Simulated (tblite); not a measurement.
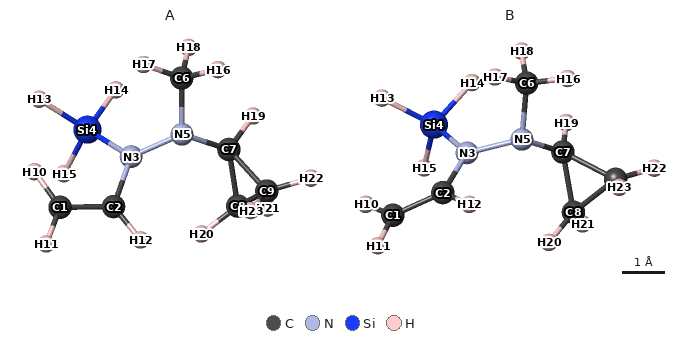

Two geometries of C6H14N2Si, drawn at one scale. One is the start of a relaxation, the other its converged end. A ball-and-stick model, seen face on.

These are results of tblite 0.8.0, GFN2-xTB geometry optimisation, gas phase, not measurements. 

**Which geometry has the lower energy?**

Structure B is the relaxed one. The largest moves after the best rigid fit, 1.23 Å, are those of H10 and H12. By element the largest moves are H 1.23 Å, C 0.48 Å, Si 0.20 Å, N 0.18 Å. Some distances before and after: C2–N3 1.452 → 1.380 Å, C8–H21 1.134 → 1.079 Å, C6–H16 1.135 → 1.089 Å, C9–H23 1.121 → 1.078 Å. Bond angles that change, for instance: C1–C2–N3 115.4° → 126.4°, N3–C2–H12 122.8° → 112.7°, H10–C1–H11 124.9° → 117.0°. Groups turn about C2–N3 by about 45°, N5–C7 by about 30°, N3–Si4 by about 20°. Over 173 geometry steps the energy falls by 23.6 kcal/mol. The run took 2.7 s on 1 thread of Arm Neoverse N1, with other jobs on the host.
